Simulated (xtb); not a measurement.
**Run report: C₂H₁₀Ge₂N₂, geometry relaxation (part 5 of 5)**

Continued. System: C₂H₁₀Ge₂N₂ (cyclo-(H2GeNMe)2). Method: GFN1-xTB (xtb 6.7.1). The geometry comes from this level: GFN2-xTB.

Geometry of the input (Å):
```
Ge 0.9934  -0.8868  -0.2510
H  1.9193  -1.3259  0.8825
H  1.4180  -1.5957  -1.5273
N  -0.8179  -0.9458  0.0868
C  -1.6549  -2.0202  0.5820
Ge -1.0082  0.8843  0.2046
H  -1.2318  1.4647  1.6006
H  -2.0487  1.4693  -0.7374
N  0.7159  0.9248  -0.4462
C  1.6539  2.0201  -0.5888
H  -2.7028  -1.7911  0.3785
H  -1.5444  -2.1828  1.6604
H  -1.3979  -2.9498  0.0702
H  1.1447  2.8865  -1.0165
H  2.4601  1.7247  -1.2634
H  2.1012  2.3237  0.3649
```

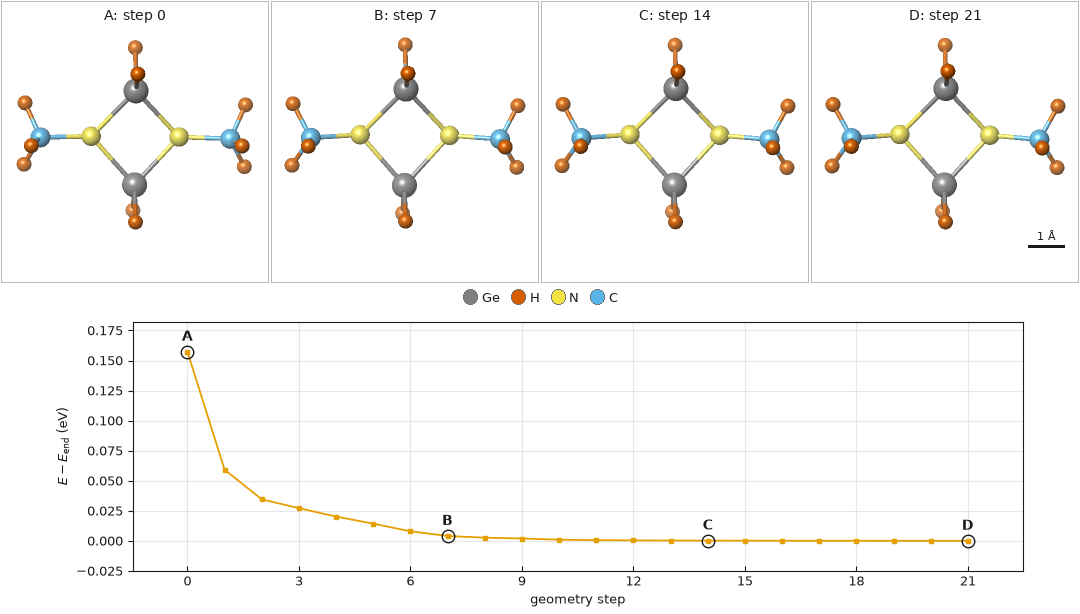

*Frames of the relaxation (ball-and-stick view, seen at a tilt) above the curves, on which the letters mark them (steps are counted from 0).*

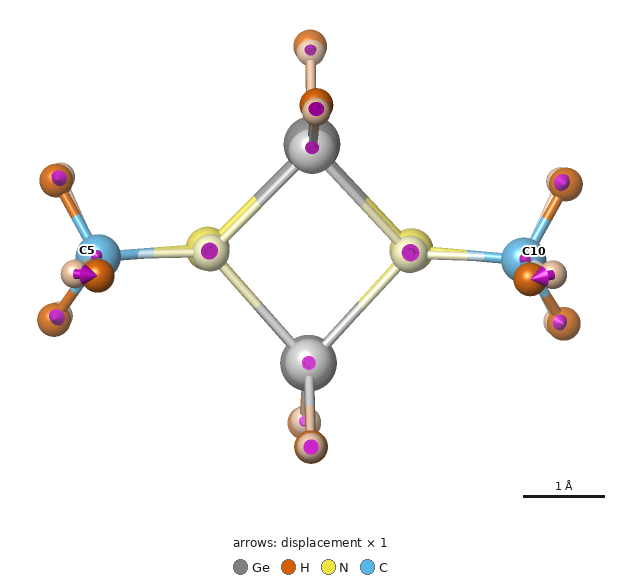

*Start (faint) and end (solid) with the displacements as pink arrows, at true length (ball-and-stick view, seen at a tilt). The two geometries are laid on each other by the best rigid fit.*

The largest move after the best rigid fit is that of H16, 0.32 Å. Largest moves by element: H 0.32 Å, N 0.24 Å, Ge 0.16 Å, C 0.11 Å. Among the contacts that change: Ge1–N4 1.844 → 1.898 Å, Ge1–H3 1.520 → 1.493 Å, N4–C5 1.449 → 1.475 Å, Ge1–H2 1.528 → 1.503 Å. Among the angles that change: Ge1–N9–C10 131.0° → 125.2°, H2–Ge1–N4 116.8° → 119.6°, H2–Ge1–H3 108.6° → 106.4°. The energy falls by 0.157 eV in 21 geometry steps. (Atoms are counted from 1 in the order of the input.)

Key numbers

| quantity | value |
| --- | --- |
| outcome | converged |
| electrons treated | 36 |
| total energy | −19.264832 hartree |
| dispersion energy | −0.006571 hartree |
| basis functions | 56 |
| HOMO | −10.14 eV |
| LUMO | −6.07 eV |
| dipole moment | 2.58 D |
| hardware | 1 thread of Intel Xeon @ 2.50GHz (Skylake/Cascade Lake), 189 GiB of memory available, shared host |
| wall time | 0.99 s |
| peak memory | 0.072 GiB |
